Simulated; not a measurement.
# States layer by layer in Si/Fe(100)

The density of states of Si/Fe(100), projected onto the atoms of each layer (PBE, 5 × 5 k-points in the plane). Symbols along the top name the layers, the dashed line is the Fermi level. The brightest or darkest 1 % of values share one colour.

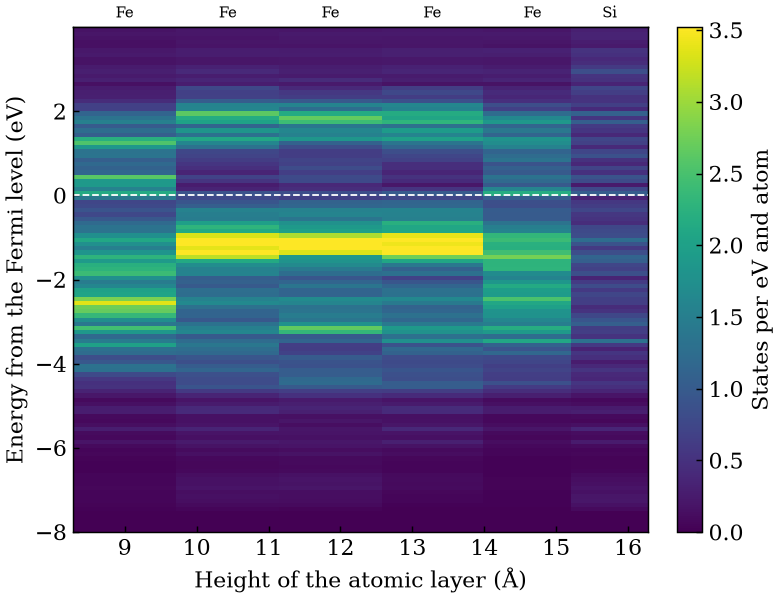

Within 1 eV of the Fermi level the Fe layer at 9.0 Å has the most states, 1.35 per eV and atom, and the Si layer at 15.7 Å (one atom a cell, where full layers have four) the fewest, 0.64. There is one Si atom to 32.9 Å² of surface. Si sits on the upper face alone, in hollows; whether it would rather sit elsewhere isn't told here. The lower face is bare.

Unless a measurement is named, the values are calculated.

Cost of the run (relaxation of atoms and DOS, PBE, spin-polarised, Fe20Si, 21 atoms, k-mesh 5×5×1, cutoff 420 eV): 13 min of wall time on 4 threads of Arm Neoverse V1, shared host.
